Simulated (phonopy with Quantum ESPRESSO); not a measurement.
# Atomic motion in the optical modes of MgI₂

MgI₂, cubic, space group Fm3̄m (No. 225), with a = 7.337 Å. The arrows show how the atoms move in two of the vibrations at the zone centre; half a period later all arrows turn round. Modes computed with LDA in Quantum ESPRESSO and phonopy by finite displacements in a 1 × 1 × 1 supercell (8 × 8 × 8 k-points for the unit cell).

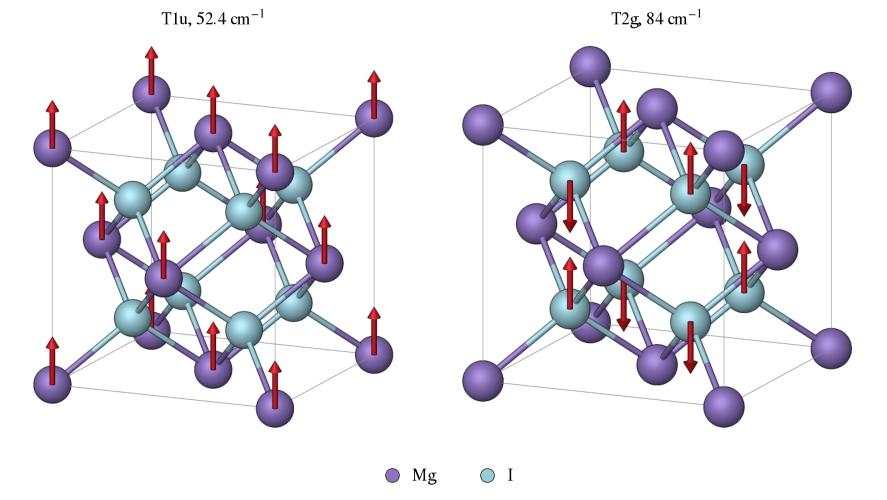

The T1u mode at 52.4 cm⁻¹ is threefold, so the motion can also point elsewhere; in it Mg has 91 % of the kinetic energy. The T2g mode at 84 cm⁻¹ is threefold, so the motion can also point elsewhere; in it only I atoms move.

The structure was drawn up for calculations; no measured crystal of this kind stands behind it.

The run (Quantum ESPRESSO, forces on displaced supercells, LDA, MgI2, 3 atoms, k-mesh 8×8×8, supercell 1×1×1) took 2 min on 2 threads of Intel Xeon at 2.70GHz, shared host.

[This study's Quantum ESPRESSO runs used version 7.5.]
